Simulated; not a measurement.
This input was run:

```
crystal:
  lattice:
    - [-1.9647934395, 1.9647934395, 1.5840513215]
    - [1.9647934395, -1.9647934395, 1.5840513215]
    - [1.9647934395, 1.9647934395, -1.5840513215]
  atoms:
    - { symbol: Pa, position: [0.0, 0.0, 0.0] }
kpoints:
  mp_grid: { grid: [13, 13, 13] }
  band_path:
    path:
      - [0.0, 0.0, 0.0]
      - [0.0, 0.0, 0.5]
      - [-0.5, 0.5, 0.5]
      - [0.0, 0.0, 0.0]
      - [0.4124967601, 0.4124967601, -0.4124967601]
      - [-0.4124967601, 0.5875032399, 0.4124967601]
      - [-0.5, 0.5, 0.5]
      - [0.0, 0.0, 0.5]
      - [0.25, 0.25, 0.25]
    npoints: 8
scf:
  occupations: { method: fermi_dirac, width: 0.05 }
hamiltonian:
  xc: lda
  pseudopotentials: { kind: all_electron, lapw: { basis_error: 0.001 } }
output:
  forces: true
  stress: true
  eigenvalues: true
  populations: true
  dos: { projected: true, de: 0.2, e_range: [-14, 8] }
```

Predict the main features of the band structure and density of states. The path is Γ–X–M–Γ–Z–Z0–M–X–P.

A metal: bands cross the Fermi level along this path. Bands cross the Fermi level on Γ–X, X–M, M–Γ, Γ–Z, Z–Z0, M–X and X–P, and not on Z0–M. At X the nearest levels lie 0.52 eV below and 0.20 eV above the Fermi level. The density of states at the Fermi level is about 2.6 per eV and cell (mean within 0.25 eV).

The cell is at −6 GPa in this functional. Spin-orbit coupling is left out, which matters for Pa. The run has no spin polarisation, and a density of states this high at the Fermi level may favour a magnetic state.

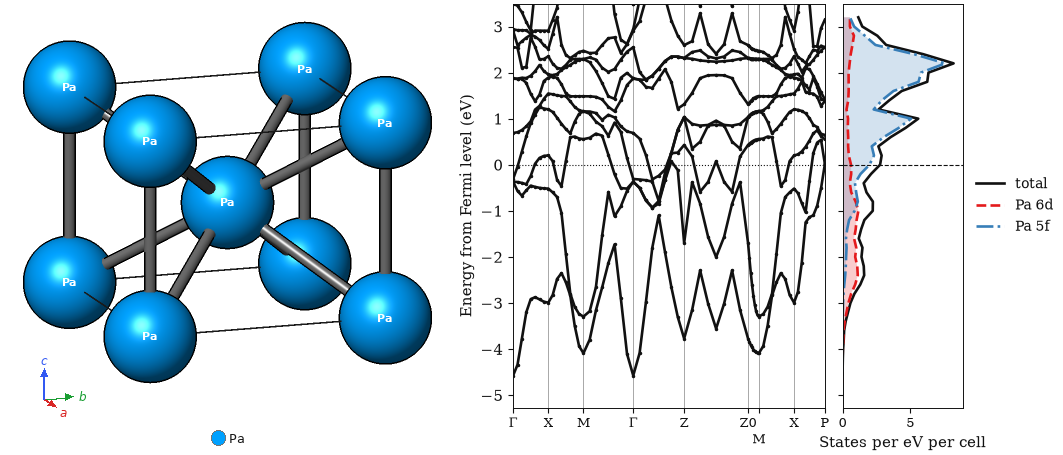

Band structure and density of states, beside the structure. Energies are counted from the Fermi level. The path runs straight from each named point to the next. The partial curves are projected on atomic shells.

The picture comes from a calculation with the program.

The run behind this took 51 s of wall time on one thread (processor not recorded). The program was a development build.
